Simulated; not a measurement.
# H5NSi: molecular dynamics, part 2 of 2

Aim: follow the molecule's vibrations and see whether its bonds hold. The start is relaxed first. Runs: 150 steps of 0.5 fs at constant energy, with velocities drawn for 1000 K; 150 steps of 0.25 fs at constant energy, with velocities drawn for 300 K. SMILES of the start: N[SiH3].

RKS revPBE-D4/def2-SVP. The steps go on from the part before.

**6. Positions and forces**

Positions (Å) and forces (eV/Å):

```xyz
7
time_fs=9.5 T=406 dE=0.3851
Si    0.006   -0.032    0.098    1.095    0.822   -3.900
N     0.097   -0.174    1.746    0.255   -0.634    2.788
H    -0.750   -0.298    2.299   -0.208   -0.180    0.042
H     0.616    0.596    2.173    0.233    0.026    0.169
H     1.478   -0.019   -0.588   -1.230   -0.027    0.798
H    -0.615    1.292   -0.247   -0.085    0.240   -0.368
H    -0.764   -1.043   -0.714   -0.059   -0.248    0.470
7
time_fs=19.0 T=563 dE=0.2848
Si    0.010   -0.027    0.052   -2.573    1.087    1.197
N     0.108   -0.186    1.824    0.155   -0.841   -1.309
H    -0.782   -0.346    2.289   -0.170    0.248    0.361
H     0.602    0.636    2.157   -0.006    0.334    0.666
H     1.316   -0.021   -0.425    2.303   -0.059   -0.953
H    -0.607    1.388   -0.274    0.234   -0.819   -0.184
H    -0.811   -1.101   -0.624    0.058    0.050    0.222
7
time_fs=28.0 T=351 dE=0.4229
Si   -0.003   -0.003    0.018    2.225   -1.041    2.122
N     0.123   -0.216    1.876    0.028   -0.313   -2.287
H    -0.760   -0.268    2.350   -1.487   -0.676    0.100
H     0.474    0.573    2.379    1.287    1.281    0.281
H     1.560   -0.071   -0.465   -1.649    0.000    0.327
H    -0.566    1.232   -0.517   -0.432    0.796   -0.324
H    -0.831   -1.179   -0.393    0.028   -0.047   -0.218
7
time_fs=37.5 T=416 dE=0.3802
Si    0.007    0.011    0.039   -0.714   -0.554    0.772
N     0.116   -0.214    1.864    0.683   -0.529   -3.778
H    -0.804   -0.398    2.168   -1.627   -0.133    1.178
H     0.599    0.483    2.364    0.638    1.407    1.262
H     1.355   -0.159   -0.510    0.699    0.044   -0.212
H    -0.641    1.189   -0.806    0.314   -0.474    0.946
H    -0.809   -1.229   -0.279    0.006    0.238   -0.169
7
time_fs=47.0 T=620 dE=0.2486
Si    0.014    0.000    0.082    0.182   -0.974   -1.713
N     0.099   -0.183    1.763    0.476   -0.494   -0.080
H    -0.731   -0.412    2.240   -1.873   -0.811    0.632
H     0.561    0.403    2.396    1.517    1.490    1.023
H     1.374   -0.171   -0.567   -0.067    0.182    0.218
H    -0.652    1.133   -0.604   -0.153    0.681    0.038
H    -0.812   -1.188   -0.325   -0.082   -0.074   -0.118
7
time_fs=56.0 T=556 dE=0.2908
Si    0.016   -0.029    0.080    0.543    1.041   -1.862
N     0.079   -0.146    1.762    0.731   -0.887   -1.050
H    -0.691   -0.515    2.233   -1.680   -0.770    1.396
H     0.672    0.430    2.282    1.148    1.203    1.367
H     1.486   -0.051   -0.551   -1.163   -0.019    0.443
H    -0.651    1.329   -0.307    0.329   -0.584   -0.268
H    -0.842   -1.150   -0.448    0.092    0.016   -0.026
7
time_fs=65.5 T=410 dE=0.3852
Si    0.015   -0.037    0.038   -1.952    1.010    2.298
N     0.071   -0.136    1.832    0.081   -0.843   -3.517
H    -0.591   -0.570    2.406   -1.419   -0.893    1.149
H     0.710    0.431    2.306    1.387    1.253    1.140
H     1.327    0.014   -0.464    1.960   -0.223   -0.804
H    -0.533    1.364   -0.248   -0.134   -0.348   -0.451
H    -0.826   -1.112   -0.603    0.077    0.045    0.185
7
time_fs=75.0 T=338 dE=0.4324
Si    0.003   -0.018    0.041    1.905   -0.356    0.860
N     0.073   -0.154    1.845    0.045   -0.090   -3.541
H    -0.503   -0.593    2.503   -1.704   -1.218    0.849
H     0.681    0.419    2.354    1.584    1.445    0.765
H     1.547   -0.093   -0.549   -1.542    0.048    0.691
H    -0.530    1.245   -0.538   -0.197    0.416    0.089
H    -0.783   -1.104   -0.626   -0.091   -0.244    0.288
```

On run 1: The temperature starts at 1000 K and averages 486 K in the second half, where it ranges from 297 to 735 K. About half is expected from a start at a minimum: kinetic energy passes into potential energy until both shares match. The total energy strays from its start by at most 0.70 meV/atom, 1.6 % of the mean kinetic energy, which is good for a step of 0.5 fs. The bonding pattern survives the run.

**7. Run 2**

150 steps of 0.25 fs at constant energy, with velocities drawn for 300 K, from the relaxed start. H is given a mass of 2.014 u.

input.yaml

```yaml
crystal:
  periodic: [false, false, false]
  atoms:
    - { symbol: Si, position_ang: [0.007297, -0.011101, 0.060362] }
    - { symbol: "N", position_ang: [0.100973, -0.192715, 1.802182] }
    - { symbol: H, position_ang: [-0.781202, -0.308908, 2.310369] }
    - { symbol: H, position_ang: [0.690424, 0.47376, 2.310382] }
    - { symbol: H, position_ang: [1.411906, -0.037959, -0.478961] }
    - { symbol: H, position_ang: [-0.645295, 1.251502, -0.467793] }
    - { symbol: H, position_ang: [-0.782702, -1.174579, -0.475141] }
basis:
  gaussian: { orbitals: def2-SVP }
hamiltonian:
  xc: revpbe
  dispersion: d4
md:
  timestep: 0.25
  n_steps: 150
  ensemble: nve
  temperature: 300.0
  initial_velocities: maxwell_boltzmann
  seed: 155101
  masses: [{ species: H, mass: 2.014 }]
```

Launch:

```
$ dft run input.yaml --threads 1 --pin off --max-ram 2048MiB --backend cpu --events-out ev --progress --plain --runs-dir out
```

What it wrote, shortened:

```text
Warning: RAYON_NUM_THREADS=1 ignored (pool sized by the plan → 1); use --threads N
[...]
Functional definition: revPBE
[...]
658 factors; their error is unknown
[...]
mean field -9443.55221034 eV, -347.0441426606 hartree, gradient 6.9e-5 eV, S^2 0.000000; 0 other end points of the search recorded, 0 dependent functions left out
[...]
reference -9443.55224977 eV, -347.0441441096 hartree; 13, 13 occupied and 44, 44 virtual orbitals, 658 factors
md step     0: t =     0.00 fs  T =   300.0 K  F+E_penalty+E_count = -9443.83803712 eV  E_kin = 0.193890 eV  conserved = -9443.64414712 eV  (23 SCF iters)
[...]
md step    19: t =     4.75 fs  T =   184.8 K  F+E_penalty+E_count = -9443.76351491 eV  E_kin = 0.119446 eV  conserved = -9443.64406844 eV  (20 SCF iters)
[...]
md step    38: t =     9.50 fs  T =    79.5 K  F+E_penalty+E_count = -9443.69542167 eV  E_kin = 0.051373 eV  conserved = -9443.64404858 eV  (20 SCF iters)
[...]
md step    57: t =    14.25 fs  T =    65.7 K  F+E_penalty+E_count = -9443.68651679 eV  E_kin = 0.042445 eV  conserved = -9443.64407164 eV  (20 SCF iters)
[...]
md step    74: t =    18.50 fs  T =   154.6 K  F+E_penalty+E_count = -9443.74400904 eV  E_kin = 0.099912 eV  conserved = -9443.64409673 eV  (20 SCF iters)
md step    75: t =    18.75 fs  T =   163.9 K  F+E_penalty+E_count = -9443.75004266 eV  E_kin = 0.105938 eV  conserved = -9443.64410433 eV  (20 SCF iters)
```

**8. The log goes on: dynamics from the start**

The log, continued, shortened:

```text
md step    76: t =    19.00 fs  T =   172.7 K  F+E_penalty+E_count = -9443.75574642 eV  E_kin = 0.111635 eV  conserved = -9443.64411118 eV  (20 SCF iters)
[...]
md step    94: t =    23.50 fs  T =   217.0 K  F+E_penalty+E_count = -9443.78431496 eV  E_kin = 0.140236 eV  conserved = -9443.64407881 eV  (20 SCF iters)
[...]
md step   112: t =    28.00 fs  T =   180.1 K  F+E_penalty+E_count = -9443.76049583 eV  E_kin = 0.116424 eV  conserved = -9443.64407199 eV  (20 SCF iters)
[...]
md step   130: t =    32.50 fs  T =   140.8 K  F+E_penalty+E_count = -9443.73512926 eV  E_kin = 0.091020 eV  conserved = -9443.64410892 eV  (20 SCF iters)
[...]
md step   148: t =    37.00 fs  T =    84.6 K  F+E_penalty+E_count = -9443.69871528 eV  E_kin = 0.054653 eV  conserved = -9443.64406178 eV  (20 SCF iters)
[...]
md step   149: t =    37.25 fs  T =    87.5 K  F+E_penalty+E_count = -9443.70063569 eV  E_kin = 0.056567 eV  conserved = -9443.64406834 eV  (20 SCF iters)
[...]
md step   150: t =    37.50 fs  T =    90.9 K  F+E_penalty+E_count = -9443.70282839 eV  E_kin = 0.058754 eV  conserved = -9443.64407486 eV  (25 SCF iters)
Total energy: -9443.70286786 eV, -347.0496792220 hartree
Atom 0 at     0.027346    -0.017992     0.043205 Å, force    -0.380605     0.607737     0.932637 eV/Å
Atom 1 at     0.101795    -0.169576     1.812323 Å, force     0.043617    -0.582320    -1.004375 eV/Å
Atom 2 at    -0.717197    -0.518659     2.305838 Å, force    -0.210614    -0.021546     0.020967 eV/Å
Atom 3 at     0.539524     0.565694     2.342435 Å, force     0.342320     0.535749     0.404127 eV/Å
Atom 4 at     1.459821    -0.125576    -0.502173 Å, force    -0.614278     0.084689    -0.024002 eV/Å
Atom 5 at    -0.716985     1.269254    -0.382324 Å, force     0.609976    -0.207546    -0.147594 eV/Å
Atom 6 at    -0.957335    -1.051725    -0.396189 Å, force     0.209585    -0.416763    -0.181761 eV/Å
Dipole moment:    -0.050394     0.083653     0.187099 e Å
```

Run time: 3.9 min. Hardware: 1 thread of Arm Neoverse N1, shared host; peak memory 0.092 GiB.

**9. Frames and traces**

The trajectory, every 6 steps (energies from step 0):

```csv
time (fs),T (K),potential energy change (meV/atom),total energy change (meV/atom)
0.0,300,0.0,0.00
1.5,276,2.3,0.01
3.0,227,6.8,0.01
4.5,189,10.2,0.01
6.0,166,12.4,0.01
7.5,133,15.4,0.01
9.0,91,19.4,0.01
10.5,68,21.4,0.01
12.0,71,21.2,0.01
13.5,69,21.3,0.01
15.0,65,21.8,0.01
16.5,84,19.9,0.01
18.0,135,15.2,0.01
19.5,188,10.3,0.00
21.0,212,8.1,0.01
22.5,214,7.9,0.01
24.0,220,7.4,0.01
25.5,220,7.3,0.00
27.0,200,9.3,0.01
28.5,171,11.9,0.01
30.0,156,13.3,0.01
31.5,150,13.9,0.01
33.0,133,15.4,0.01
34.5,100,18.5,0.01
36.0,80,20.3,0.01
37.5,91,19.3,0.01
```

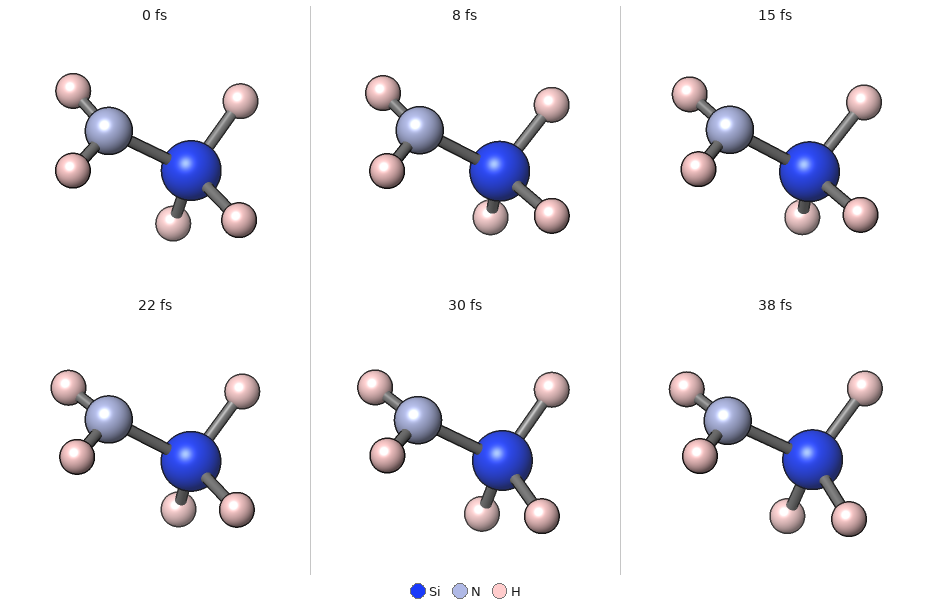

The system at six times, viewed from a free direction. Sticks join atoms within a bonding distance in each frame.

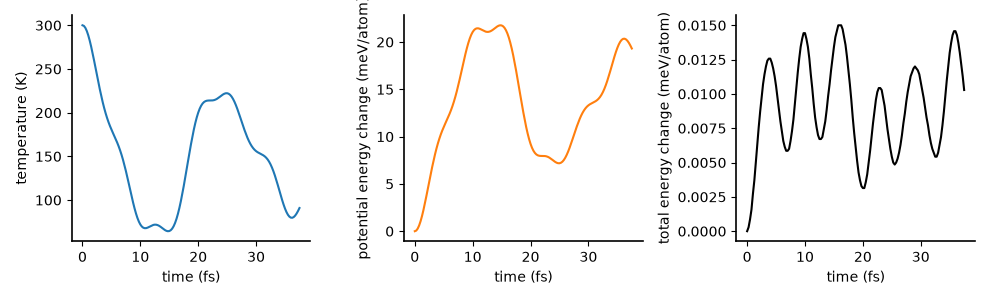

Time series of the run, each on its own scale.

**10. Frames from the trajectory**

Positions (Å) and forces (eV/Å):

```xyz
7
time_fs=4.8 T=185 dE=0.0745
Si   -0.004   -0.004    0.074    0.179   -0.611   -0.631
N     0.110   -0.198    1.793    0.423    0.623    0.743
H    -0.779   -0.351    2.276    0.015    0.062    0.202
H     0.688    0.507    2.309   -0.591   -0.631   -0.366
H     1.360   -0.055   -0.492    0.586   -0.049   -0.080
H    -0.540    1.244   -0.534   -0.475    0.393    0.009
H    -0.732   -1.210   -0.482   -0.137    0.213    0.122
7
time_fs=9.5 T=79 dE=0.1426
Si   -0.015    0.000    0.082    0.777   -0.343   -1.353
N     0.122   -0.197    1.792   -1.053   -0.783   -0.135
H    -0.773   -0.387    2.261    0.199    0.088    0.177
H     0.643    0.496    2.286    0.591    0.832    0.759
H     1.362   -0.076   -0.511    0.288   -0.032    0.113
H    -0.481    1.271   -0.595   -0.484    0.034    0.313
H    -0.697   -1.224   -0.477   -0.317    0.204    0.126
7
time_fs=14.0 T=67 dE=0.1508
Si   -0.019    0.001    0.081    1.293    0.124   -1.565
N     0.123   -0.202    1.793    0.198    0.575    0.581
H    -0.754   -0.414    2.266   -0.199   -0.007    0.321
H     0.633    0.535    2.315   -0.286   -0.403   -0.190
H     1.392   -0.099   -0.517   -0.227    0.037    0.294
H    -0.473    1.300   -0.624   -0.336   -0.371    0.534
H    -0.694   -1.218   -0.461   -0.442    0.046    0.025
7
time_fs=18.8 T=164 dE=0.0880
Si   -0.014    0.002    0.068    1.074   -0.057   -0.715
N     0.124   -0.202    1.801   -0.208    0.516    0.518
H    -0.746   -0.441    2.299    0.159    0.071   -0.075
H     0.604    0.549    2.335   -0.197   -0.384   -0.272
H     1.403   -0.120   -0.497   -0.249    0.078    0.169
H    -0.500    1.297   -0.601   -0.241   -0.280    0.397
H    -0.736   -1.205   -0.441   -0.337    0.054   -0.022
7
time_fs=23.5 T=217 dE=0.0537
Si   -0.001    0.003    0.051    0.130   -0.697    0.684
N     0.122   -0.195    1.815   -0.743   -0.579   -0.842
H    -0.727   -0.461    2.328   -0.032   -0.012   -0.176
H     0.563    0.537    2.337    0.617    0.819    0.506
H     1.393   -0.133   -0.460    0.230    0.061   -0.194
H    -0.554    1.267   -0.537   -0.203    0.189    0.025
H    -0.812   -1.185   -0.422    0.000    0.218   -0.003
7
time_fs=28.0 T=180 dE=0.0775
Si    0.012   -0.001    0.038   -0.621   -0.675    1.419
N     0.112   -0.193    1.819    0.647    0.886   -0.226
H    -0.713   -0.482    2.340   -0.363   -0.080   -0.041
H     0.566    0.576    2.369   -0.301   -0.646   -0.564
H     1.403   -0.139   -0.442    0.359    0.064   -0.377
H    -0.624    1.253   -0.472    0.016    0.284   -0.165
H    -0.885   -1.147   -0.406    0.263    0.168   -0.047
7
time_fs=32.8 T=137 dE=0.1053
Si    0.022   -0.010    0.035   -0.606    0.063    1.394
N     0.108   -0.180    1.819   -0.219   -0.105   -0.385
H    -0.725   -0.508    2.341    0.302    0.196   -0.420
H     0.550    0.572    2.359    0.025   -0.036   -0.076
H     1.443   -0.138   -0.460   -0.238    0.106   -0.228
H    -0.693    1.264   -0.419    0.441   -0.075   -0.145
H    -0.937   -1.091   -0.394    0.295   -0.150   -0.141
7
time_fs=37.5 T=91 dE=0.1352
Si    0.027   -0.018    0.043   -0.381    0.608    0.933
N     0.102   -0.170    1.812    0.044   -0.582   -1.004
H    -0.717   -0.519    2.306   -0.211   -0.021    0.021
H     0.539    0.566    2.342    0.342    0.536    0.404
H     1.460   -0.126   -0.502   -0.614    0.085   -0.024
H    -0.717    1.269   -0.382    0.610   -0.207   -0.148
H    -0.957   -1.052   -0.396    0.210   -0.417   -0.182
```

On run 2: The temperature starts at 300 K and averages 166 K in the second half, where it ranges from 80 to 222 K. About half is expected from a start at a minimum: kinetic energy passes into potential energy until both shares match. The total energy strays from its start by at most 0.02 meV/atom, 0.1 % of the mean kinetic energy, which is good for a step of 0.25 fs. The bonding pattern survives the run.

**11. Summary of results**

What follows sums up all 2 parts.

| quantity | value |
| --- | --- |
| relaxation of the start | 5 moves, 0.302 eV lower |
| run 1: length | 150 steps of 0.5 fs |
| run 1: temperature, first and last step | 1000 and 338 K |
| run 1: temperature, second half | mean 486 K, from 297 to 735 K |
| run 1: potential energy, second half | +48 meV/atom from this run's first step |
| run 1: largest change of the total energy | 0.70 meV/atom |
| run 1: bonds formed or broken | 0 |
| run 2: length | 150 steps of 0.25 fs |
| run 2: temperature, first and last step | 300 and 91 K |
| run 2: temperature, second half | mean 166 K, from 80 to 222 K |
| run 2: potential energy, second half | +12 meV/atom from this run's first step |
| run 2: largest change of the total energy | 0.02 meV/atom |
| run 2: bonds formed or broken | 0 |

Mean temperatures of the second halves: 486 K, 166 K. No bond formed or broke in any run. Averages from a run of 38 fs with 7 atoms are rough. The nuclei move classically, without zero-point motion, which matters most for hydrogen.
